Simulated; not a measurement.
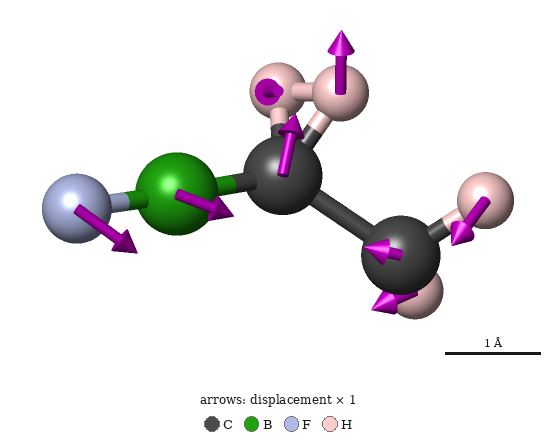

This is a relaxation of C2H4BF. The starting structure is drawn; purple arrows show the displacements, at their true length. The two geometries are superimposed by the best rigid fit.

Style: ball-and-stick. Shown at a tilt.



Theory: RKS PBE-D4/def2-SVP.

Input file:
```yaml
crystal:
  periodic: [false, false, false]
  atoms:
    - {symbol: C, position_ang: [-0.357009, 0.946651, 0.123561]}
    - {symbol: C, position_ang: [-0.164775, -0.544735, 0.139186]}
    - {symbol: B, position_ang: [0.871921, -1.288353, -0.387439]}
    - {symbol: F, position_ang: [1.822152, -2.008662, -0.866924]}
    - {symbol: H, position_ang: [-0.492167, -0.557933, 1.147274]}
    - {symbol: H, position_ang: [-1.283019, 1.223244, -0.389669]}
    - {symbol: H, position_ang: [-0.413653, 1.351252, 1.138705]}
    - {symbol: H, position_ang: [-0.936647, -1.139119, 0.627340]}
basis:
  gaussian: {orbitals: def2-SVP}
hamiltonian: {xc: pbe, dispersion: d4}
relax: {f_tol: 0.03, max_steps: 250}
```

Launched with:
```bash
dft run in.yaml --threads 2 --pin off --events-out ev --progress --plain --max-ram 4352MiB
```

What did the optimiser do to the structure, and how much energy did it gain?

Over 9 geometry steps the energy falls by 146.7 kcal/mol. Largest force component: 4.3 eV/Å at the start, 0.027 eV/Å at the end. The atom that moves furthest after the best rigid fit is F4 (0.81 Å). Largest moves by element: F 0.81 Å, H 0.75 Å, C 0.70 Å, B 0.67 Å. Among the contacts that change: C1–B3 2.601 → 1.525 Å, H5–H8 0.898 → 1.833 Å, C2–B3 1.380 → 1.525 Å, C1–C2 1.504 → 1.594 Å. New bonds form: C1–B3 (2.60 → 1.53 Å). Bond angles that change, for instance: C1–C2–B3 128.8° → 58.5°, H5–C2–H8 49.3° → 112.1°, C2–B3–F4 178.5° → 148.5°. The run took 10 s on 2 threads of Arm Neoverse V2 (shared host).
